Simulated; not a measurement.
# SrCl2 (fluorite (111) film, 2 layers): the gap up the ladder of methods

Aim: the gap of SrCl2 (fluorite (111) film, 2 layers) at several levels of theory on one structure, with the time that each takes.

Calculated with an electronic-structure code; density functionals, hybrids and G0W0, plane waves, PAW.

## 1. Set-up

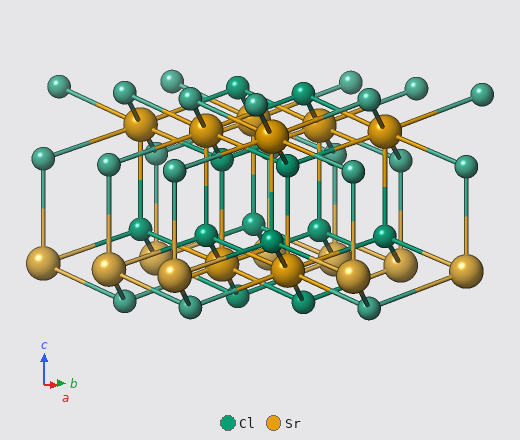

The starting structure, seen from the side, with the c axis up (chlorine teal, strontium orange). 2×1×1 cells are drawn. Some periodic images of atoms are drawn too.

The cell holds 6 atoms: 4 Cl and 2 Sr. Cell: a = 4.933 Å, b = 4.933 Å, c = 34.600 Å, α = 90.0°, β = 90.0°, γ = 120.0°. It derives from SrCl2. Vacuum lies along c.

As a file:

```cif
data_structure
_symmetry_space_group_name_H-M 'P 1'
_symmetry_Int_Tables_number 1
_cell_length_a 4.9333
_cell_length_b 4.9333
_cell_length_c 34.6000
_cell_angle_alpha 90.000
_cell_angle_beta 90.000
_cell_angle_gamma 120.000
_cell_volume 729.25
loop_
_atom_site_label
_atom_site_type_symbol
_atom_site_fract_x
_atom_site_fract_y
_atom_site_fract_z
_atom_site_occupancy
Cl1 Cl 0.66667 0.33333 0.52840 1
Sr2 Sr 0.00000 0.00000 0.55423 1
Cl3 Cl 0.33333 0.66667 0.58236 1
Cl4 Cl 0.33333 0.66667 0.41764 1
Sr5 Sr 0.66667 0.33333 0.44577 1
Cl6 Cl 0.00000 0.00000 0.47160 1
```

The structure was relaxed with LDA (ions only). The runs that relaxed it are not among those shown. The default PAW set here is soft_2. Its files were made with PBE. The Coulomb interaction is cut off across the vacuum.

## 2. LDA on the 6×6×1 mesh

Levels along a band path, at the cheap level, show where the edges lie and whether the meshes to come will hold them.

This step: DFT, LDA, plane waves, PAW.

input.yaml reads:

```yaml
crystal:
  lattice:
    - [4.9332718803, 0.0, 0.0]
    - [-2.4666359402, 4.2723387721, 0.0]
    - [0.0, 0.0, 34.6]
  atoms:
    - { symbol: Cl, position: [0.6666666667, 0.3333333333, 0.5283983779] }
    - { symbol: Sr, position: [0.0, 0.0, 0.5542290887] }
    - { symbol: Cl, position: [0.3333333333, 0.6666666667, 0.5823571795] }
    - { symbol: Cl, position: [0.3333333333, 0.6666666667, 0.4176428205] }
    - { symbol: Sr, position: [0.6666666667, 0.3333333333, 0.4457709113] }
    - { symbol: Cl, position: [0.0, 0.0, 0.4716016221] }
  periodic: [true, true, false]
kpoints:
  mp_grid: { grid: [6, 6, 1] }
  band_path:
    path:
      - [0, 0, 0]
      - [0.5, 0, 0]
      - [0.3333333333333, 0.3333333333333, 0]
      - [0, 0, 0]
    npoints: 10
hamiltonian:
  xc: lda
scf:
  occupations: { method: fermi_dirac, width: 0.02 }
  n_extra_bands: 6
output:
  eigenvalues: true
  forces: true
  stress: true
  write_density: true
  write_potential: true
  elf: true
  volumetric_format: npy
```

The run is started by

```console
$ dft run input.yaml --threads 4 --pin off --max-ram 17510MiB --backend cpu --events-out ev --progress --plain --runs-dir out
```

Numbers of over 12 decimals in the logs are rounded to 6 here.

The log of the run:

```text
scf.n_extra_bands = 6 over 24 filled bands (N_el = 48.0): the run solves 30 bands
Engine: dft, aarch64-unknown-linux-gnu
Pseudopotentials: kind: paw
Pseudopotential: Cl, paw, valence charge 7, recommended cutoff 420 eV (normal), Cl.paw
Pseudopotential: Sr, paw, valence charge 10, recommended cutoff 420 eV (normal), Sr.paw
Functional definition: SPW92
  exchange = slater_x
  correlation = pw_c
Crystal: 6 atoms, lattice volume = 729.251 Å³
Basis set: ecut = 420 eV, 14269 PW (Γ)
Bands: 30, of which v1, the nominal top of the filled ones, is band 24 counted from 1 (23 counted from 0)
Symmetry: 12 space group operations
Space group: P-3m1 (ITA 164), of the structure as read, at distance tolerance 9.0e-5 Å
k-points: 7 of 36
Non-local potential: Cl, projectors of the file, l = 0: 2, l = 1: 2, l = 2: 2
Non-local potential: Sr, projectors of the file, l = 0: 3, l = 1: 2, l = 2: 2
PAW form: soft (Blöchl's): semilocal exchange-correlation on the pseudo side does not see the compensation charge
PAW frozen core: Cl, regenerated for the run's functional, and the local potential with it (the file was generated under x = pbe(κ = 0.804, μ = 0.219515), c = pbe(β = 0.066725))
PAW frozen core: Sr, regenerated for the run's functional, and the local potential with it (the file was generated under x = pbe(κ = 0.804, μ = 0.219515), c = pbe(β = 0.066725))
PAW one-centre angular grid: Cl, 110 points (default); XC on 64 Gauss nodes
PAW one-centre angular grid: Sr, 110 points (default); XC on 64 Gauss nodes
Initial density: superposition of atomic densities (neutral atoms: chi_scale 0, normalization atom), corrected by the library's trained network
Initial wavefunctions: pseudopotential atomic-orbital guess
Functional: x = slater, c = lda
SCF iter   1: F=—  HF=-11079.315218 eV  |F-HF|=—  |Δ(HF+E_count)|=         —  Δρ=2.89e-3  dr2=6.09e-2  ethr=1.77e-3  ⟨swp⟩=20.3  Hψ=2177  notcnv=0
preconditioner: auto → Resta (q_TF=auto, 1.734 Å⁻¹)  ε∞=1.5  [insulator: Δε(μ)=4.903 eV  Ē_g=13.189 eV  σ=0.020 eV  W_gap=1.00  n_scr=84 (ndim 8)  ℏωp=9.1 eV  f_vac=0.747  D(μ)=0.00/eV (n_scr^D=0)  ε∞_Penn≈1.5  vacuum switching on, ρ_ref=1.3e-2 e/Å³]
SCF iter   2: F=—  HF=-11079.301641 eV  |F-HF|=—  |Δ(HF+E_count)|=   1.36e-2  Δρ=1.31e-3  dr2=6.75e-3  ethr=1.27e-4  ⟨swp⟩=4.3  Hψ=521  notcnv=0  defer=9
SCF iter   3: F=—  HF=-11079.300408 eV  |F-HF|=—  |Δ(HF+E_count)|=   1.23e-3  Δρ=3.64e-4  dr2=6.50e-4  ethr=1.41e-5  ⟨swp⟩=2.4  Hψ=370  notcnv=0  defer=9
SCF iter   4: F=—  HF=-11079.300384 eV  |F-HF|=—  |Δ(HF+E_count)|=   2.40e-5  Δρ=3.97e-5  dr2=1.30e-5  ethr=1.36e-6  ⟨swp⟩=2.7  Hψ=441  notcnv=0  defer=9
SCF iter   5: F=—  HF=-11079.300334 eV  |F-HF|=—  |Δ(HF+E_count)|=   5.00e-5  Δρ=1.32e-5  dr2=1.04e-6  ethr=2.71e-8  ⟨swp⟩=2.9  Hψ=419  notcnv=0  defer=9
SCF iter   6: F=—  HF=-11079.300334 eV  |F-HF|=—  |Δ(HF+E_count)|=   1.07e-7  Δρ=3.43e-6  dr2=1.18e-7  ethr=2.08e-10  ⟨swp⟩=27.0  Hψ=2696  notcnv=0
SCF iter   7: F=-11079.300334 eV  HF=-11079.300334 eV  |F-HF|=1.74e-8  |Δ(HF+E_count)|=   1.66e-8  Δρ=1.38e-6  dr2=2.31e-8  ethr=2.08e-10  ⟨swp⟩=13.0  Hψ=1856  notcnv=0
SCF 1 converged in 7 iterations: F = -11079.300334 eV  dr2 = 2.31e-8
[...]
NSCF: frozen V_eff on 31 k-points
WARN: The output density's exchange-correlation potential varies sharply where the density is thin. Do not read a vacuum level from v_tot or v_xc, or from such a field of the output density. On a cell that repeats whose density bears no net charge and no dipole along the vacuum's axis use v_es (v_loc + v_h of the components); under efield.dipole_correction with no amplitude use v_es + v_field, which holds any externa [...]
SCF converged after 7 iterations
Free energy (F): -11079.300334 eV
Harris-Foulkes:  -11079.300334 eV  (|F-HF|=1.74e-8)
Internal energy: -11079.300334 eV  (E = F + TS)
E sigma→0 (E₀):  -11079.300334 eV
Fermi energy:    -4.664716 eV
--- Per-component energies (eV) ---
  E_band       = -779.536599
  E_kinetic    = 1134.260894
  E_local      = -64095.069064  (includes V_loc(G=0)·N_el)
  E_nonlocal   = 532.613238
  E_hartree    = 31269.052172
  E_xc         = -766.990710
  E_vxc        = -809.689894  (∫ρ·V_xc dr)
  E_paw        = -7695.270840  (= ΣΔE_a)
  E_vpaw       = -79.766613  (= ΣTr[D̂ρ^β])
  E_aug_tail   = 0.000394  (compensation charges beyond the density's cutoff)
  E_ewald      = 28540.753344
  E_core_change = 1.350238  (= ΣΔE_core)
  E_smearing   = -0.000000  (= −TS)
  E_closure    = 0.000000  (closes the sum)
  Σ components = -11079.300334   (vs F -11079.300334, Δ=0.00e0)
--- Forces (eV/Å), atoms counted from 1 ---
  atom   1  Cl     0.00000000     0.00000000    -0.00113634
  atom   2  Sr     0.00000000     0.00000000    -0.00091592
  atom   3  Cl    -0.00000000    -0.00000000    -0.00050450
  atom   4  Cl     0.00000000     0.00000000     0.00050450
  atom   5  Sr    -0.00000000    -0.00000000     0.00091592
  atom   6  Cl     0.00000000    -0.00000000     0.00113634
  max |Σ_I F_I| component: 2.89e-18 eV/Å
--- 2D stress c σ (N/m, compression-positive) ---
       -2.978118       0.000000       0.000000
        0.000000      -2.978118       0.000000
        0.000000       0.000000       0.000000
  P = ½ c Tr σ = -2.9781 N/m
--- Band table (eV; the first three rows and the last of 7) ---
  k-point 0: bands = [... 20 lower, -7.7114, -7.6012, -7.4450, -7.4450, -2.1770, -1.4734 (-1.4734°), -1.1147, -1.1147, ... 2 higher]
  k-point 1: bands = [... 20 lower, -7.6400, -7.5141, -7.4621, -7.4111, -1.7791, -1.3330 (-1.3330°), -0.9720 (-0.9720°), -0.9648 (-0.9648°), ... 2 higher]
  k-point 2: bands = [... 20 lower, -7.5605, -7.5429, -7.4554, -7.2400, -1.4430, -1.0492 (-1.0492°), -0.8418 (-0.8418°), -0.7675 (-0.7675°), ... 2 higher]
  k-point 6: bands = [... 20 lower, -7.5036, -7.4627, -7.4627, -7.2301, -1.2475, -0.8576, -0.8576, -0.3939, ... 2 higher]
  ° read free of the cell's end (the report's vacuum.weakly_bound_levels)
```

The job ended after 10 s (4 threads of Arm Neoverse V1, shared host; peak memory 0.96 GiB; 39 s of CPU time).

In the SCF lines HF is the Harris–Foulkes energy and dr2 the Hartree energy of the density residual, in eV; the loop may stop once dr2 is under the threshold and the program's other checks hold. Hψ counts applications of the Hamiltonian.

Numbers from this step:

* filled bands: 24
* gap: 5.010 eV
* valence top at: M
* conduction bottom at: Γ
* least direct gap: 5.268 eV
* cell height: 34.6 Å
* thickness between outer atoms: 5.699 Å
* ionisation potential (top face): 7.187 eV
* electron affinity (top face): 2.177 eV

The gap is indirect, with the least direct gap 0.26 eV higher.

## 3. LDA+SOC on the 6×6×1 mesh

Spin-orbit coupling can split or shift the edges; a non-collinear run measures by how much.

This step: DFT, LDA with spin-orbit coupling, plane waves, PAW.

input.yaml, the sections that differ from step 2:

```yaml
kpoints:
  mp_grid: { grid: [6, 6, 1] }
  band_path:
    path: [[0.0, 0.0, 0.0], [0.5, 0.0, 0.0], [0.3333333333, 0.3333333333, 0.0]]
    npoints: 1
scf:
  occupations: { method: fixed }
  n_extra_bands: 12
magnetization:
  noncollinear: true
  spin_orbit: true
output:
  eigenvalues: true
  forces: true
  stress: true
# crystal, hamiltonian: as in step 2
```

The log of the run:

```text
[...]
non-collinear run that drives no moment, with spin-orbit: no starting moment large enough to seed its density (crystal.atoms[].spin), no starting occupations that ask for one, no magnetisation constraint and no magnetic field, so the semilocal B_xc is pinned to zero
Crystal: 6 atoms, lattice volume = 729.251 Å³
Basis set: ecut = 420 eV, 14269 PW (Γ)
Bands: 60, of which v1, the nominal top of the filled ones, is band 48 counted from 1 (47 counted from 0)
Symmetry: 12 space group operations + 12 with time reversal
[...]
k-points: 7 of 36
Projection manifold: j_resolved (fully-relativistic pseudo-atomic orbitals)
[...]
atom   5  Sr    -0.00000000    -0.00000000     0.00089970
  atom   6  Cl    -0.00000000    -0.00000000     0.00108103
  max |Σ_I F_I| component: 4.05e-18 eV/Å
--- 2D stress c σ (N/m, compression-positive) ---
       -2.978802       0.000000       0.000000
       -0.000000      -2.978802      -0.000000
        0.000000       0.000000       0.000000
  P = ½ c Tr σ = -2.9788 N/m
--- Band table (eV; the first three rows and the last of 7) ---
  k-point 0: bands = [... 44 lower, -7.4717, -7.4717, -7.3946, -7.3946, -2.1766, -2.1766, -1.4734 (-1.4734°), -1.4734 (-1.4734°), ... 8 higher]
  k-point 1: bands = [... 44 lower, -7.4462, -7.4462, -7.3991, -7.3991, -1.7789, -1.7789, -1.3329 (-1.3329°), -1.3329 (-1.3329°), ... 8 higher]
  k-point 2: bands = [... 44 lower, -7.4448, -7.4448, -7.2370, -7.2370, -1.4425, -1.4425, -1.0501 (-1.0501°), -1.0501 (-1.0501°), ... 8 higher]
  k-point 6: bands = [... 44 lower, -7.4557, -7.4557, -7.2272, -7.2272, -1.2473, -1.2473, -0.8638, -0.8638, ... 8 higher]
  ° read free of the cell's end (the report's vacuum.weakly_bound_levels)
[key lines of the parts left out:]
SCF converged after 8 iterations
Magnetization: |M| = 0.0000 μB,  M = (+0.0000, +0.0000, +0.0000) μB
Free energy (F): -11080.513600 eV
Fermi energy:    -7.184742 eV
```

Wall time 40 s (4 threads); peak memory 2.4 GiB; 2.6 min of CPU time.

This step gave:

* gap: 5.008 eV
* valence top at: M
* conduction bottom at: Γ
* least direct gap: 5.218 eV
* cell height: 34.6 Å
* thickness between outer atoms: 5.699 Å
* ionisation potential (top face): 7.185 eV
* electron affinity (top face): 2.177 eV

The gap is that of LDA.

## 4. HSE06 on the 3×3×1 mesh

The screened hybrid is the usual rung above semilocal functionals: a quarter of exact exchange, cut off beyond a few ångström.

This step: DFT, HSE06, plane waves, PAW.

input.yaml, as its differences from that of step 3:

```diff
@@ -14,3 +14,3 @@
 kpoints:
-  mp_grid: { grid: [6, 6, 1] }
+  mp_grid: { grid: [3, 3, 1] }
   band_path:
@@ -19,12 +19,11 @@
 hamiltonian:
-  xc: lda
+  xc: hse06
 scf:
   occupations: { method: fixed }
-  n_extra_bands: 12
-magnetization:
-  noncollinear: true
-  spin_orbit: true
+  n_extra_bands: 6
 output:
   eigenvalues: true
-  forces: true
-  stress: true
+  write_density: true
+  write_potential: true
+  elf: true
+  volumetric_format: npy
```

The log of the run:

```text
[...]
davidson cushion auto → on  (no smearing: the cushion is to keep the highest requested band from converging to the state above it; pin scf.eigensolver.cushion to override)
Crystal: 6 atoms, lattice volume = 729.251 Å³
Basis set: ecut = 420 eV, 14269 PW (Γ)
Bands: 30, of which v1, the nominal top of the filled ones, is band 24 counted from 1 (23 counted from 0)
[... 1 set-up line as in the run before ...]
[...]
k-points: 3 of 9
[...]
Internal energy: -11429.292574 eV  (E = F + TS)
E sigma→0 (E₀):  -11429.292574 eV
Fermi energy:    -7.931153 eV
[...]
--- Band table (eV) ---
  k-point 0: bands = [... 20 lower, -8.4326, -8.3161, -8.1548, -8.1548, -1.4088, -0.9359, -0.1115, -0.1115, ... 2 higher]
  k-point 1: bands = [... 20 lower, -8.2763, -8.2449, -8.1651, -7.9477, -0.5197, -0.3101, -0.1862, 0.1492, ... 2 higher]
  k-point 2: bands = [... 20 lower, -8.2269, -8.1566, -8.1566, -7.9312, -0.2713, 0.0490, 0.0490, 0.4482, ... 2 higher]
  the weakly bound empty levels are not read free of the cell's end (exact_exchange)
[key lines of the parts left out:]
Free energy (F): -11429.292574 eV
```

The job ended after 92 s (4 threads; peak memory 1.4 GiB).

This step gave:

- gap: 6.477 eV
- valence top at: M
- conduction bottom at: Γ
- least direct gap: 6.746 eV
- ionisation potential (top face): 7.886 eV
- electron affinity (top face): 1.409 eV

The gap stands +1.47 eV against LDA.

## 5. G0W0@LDA, 3×3×1 mesh, 867 empty bands, screening to 65 eV

G0W0 replaces the xc potential by the self-energy, built once from these orbitals. Only a window of levels is corrected, while the sums run over the empty bands that the input names.

This step: G0W0 on LDA, plane waves, PAW.

input.yaml, as its differences from that of step 4:

```diff
@@ -15,15 +15,12 @@
   mp_grid: { grid: [3, 3, 1] }
-  band_path:
-    path: [[0.0, 0.0, 0.0], [0.5, 0.0, 0.0], [0.3333333333, 0.3333333333, 0.0]]
-    npoints: 1
 hamiltonian:
-  xc: hse06
+  xc: lda
 scf:
   occupations: { method: fixed }
-  n_extra_bands: 6
-output:
-  eigenvalues: true
-  write_density: true
-  write_potential: true
-  elf: true
-  volumetric_format: npy
+  convergence: { dr2_threshold: 1.0e-10 }
+gw:
+  n_empty_bands: 867
+  ecut_chi: 65.0
+  qp_bands: [v2, c2]
+  qp_kpoints: band_edges
+  screening: { model: contour_deformation }
```

The log of the run:

```text
[...]
Crystal: 6 atoms, lattice volume = 729.251 Å³
Basis set: ecut = 420 eV, 14269 PW (Γ)
Bands: 30, of which v1, the nominal top of the filled ones, is band 24 counted from 1 (23 counted from 0)
[... 1 set-up line as in the run before ...]
[...]
k-points: 3 of 9
[...]
1    25     -1.4420    -5.1886    -3.2233   -10.1400  0.8537     0.3160     0.2860  root
     1    26     -1.0483    -4.1372    -2.7165    -8.3606  0.8678     0.4810     0.4585  root
     2    23     -7.4613   -20.6235     2.4767   -16.5746  0.8039    -9.0638    -9.0334  root
     2    24     -7.2289   -20.7042     2.5187   -16.5910  0.8017    -8.8561    -8.8234  root
     2    25     -1.2465    -5.6385    -3.3058   -10.6768  0.8483     0.5167     0.4860  root
     2    26     -0.8567    -5.0678    -3.2302   -10.0774  0.8536     0.9575     0.9227  root
[key lines of the parts left out:]
SCF converged after 10 iterations
Free energy (F): -11079.299033 eV
Fermi energy:    -7.228875 eV
```

It took 4 min on 4 threads; peak memory 6.6 GiB.

Numbers from this step:

- bands summed: 891
- plane waves in the screening matrix: 879
- G0W0 gap on the mesh: 7.915 eV
- k of the valence top: 0.3333, 0.3333, 0
- k of the conduction bottom: 0, 0, 0
- starting gap on the mesh: 5.053 eV
- least direct G0W0 gap on the computed points: 8.127 eV

The gap on the mesh goes from 5.05 eV to 7.92 eV, a correction of +2.86 eV. Between the two edge states, bare exchange in place of the xc potential would open the gap by 8.02 eV, and correlation takes back 5.15 eV. The start differs from the 5.01 eV found before because this mesh misses an edge.

## 6. Gap and cost by level

Times are wall times on 4 threads of Arm Neoverse V1, shared host, good to a factor of about two. G0W0 rows are gaps on the mesh, lowered by the amount that the mesh misses the start's edges, a rough step that assumes the same correction there, and left as they are where G0W0 moved an edge. Each GW time includes its own self-consistent start, and the row with a band path holds that path's cost.

```
   level   mesh  empty bands, cutoff  gap (eV)  least direct gap (eV)   time
     LDA  6×6×1                    -      5.01                   5.27   10 s
 LDA+SOC  6×6×1                    -      5.01                   5.22   40 s
   HSE06  3×3×1                    -      6.48                   6.75   92 s
G0W0@LDA  3×3×1           867, 65 eV      7.87                      -  4 min
```

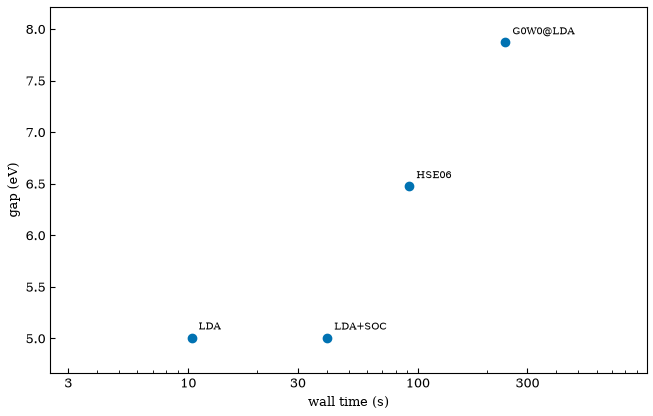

Gap against wall time for each level.

## 7. Results

```
LDA              : 5.01 eV
LDA+SOC          : 5.01 eV
HSE06            : 6.48 eV
G0W0@LDA         : 7.87 eV (891 bands)
how G0W0 is read : gap on the mesh, lowered by the amount that the mesh misses the start's edges, a rough step that assumes the same correction there
known limits     : not at the basis limit; coarse mesh for a sheet; no spin-orbit coupling
```

**Reading.** No functional comes within 0.25 eV of G0W0@LDA. Of the functionals, HSE06 lies nearest G0W0@LDA (−1.40 eV), at 0.38 times its time. Spin-orbit coupling changes the LDA gap by −0.001 eV; only rows marked SOC hold it. Bands and cutoff are finite, so the gap is not at the basis limit. The miss can reach some tenths of an eV and take either sign; the mesh is an error of its own. In a film the band edges may be surface states, so its gap need not approach the bulk's. At these cutoffs the gaps of films stand short of the band limit, often by tenths of an eV, while the trend with thickness is less touched. The mesh in the plane is coarse for a sheet; gap and any exciton binding can still move on denser ones.

[Paths, hosts, dates, memory and timing lines, banners, echoed tables and standing remarks are left out of the program output.]

[Logs are printed without paths, hosts, clocks, repeated set-up lines and the standing remarks that a program may print on its own settings, such as how far it seeks lower states.]

[Runs of the session that timed out or met a known fault of the program may be left out.]

[Cells called generated may have been cut or substituted from an entry of the Crystallography Open Database or the Materials Project.]

[Hosts, paths, dates, database ids (printed as entryN), source tags and the programs' standing remarks are cut or masked in the printed files.]
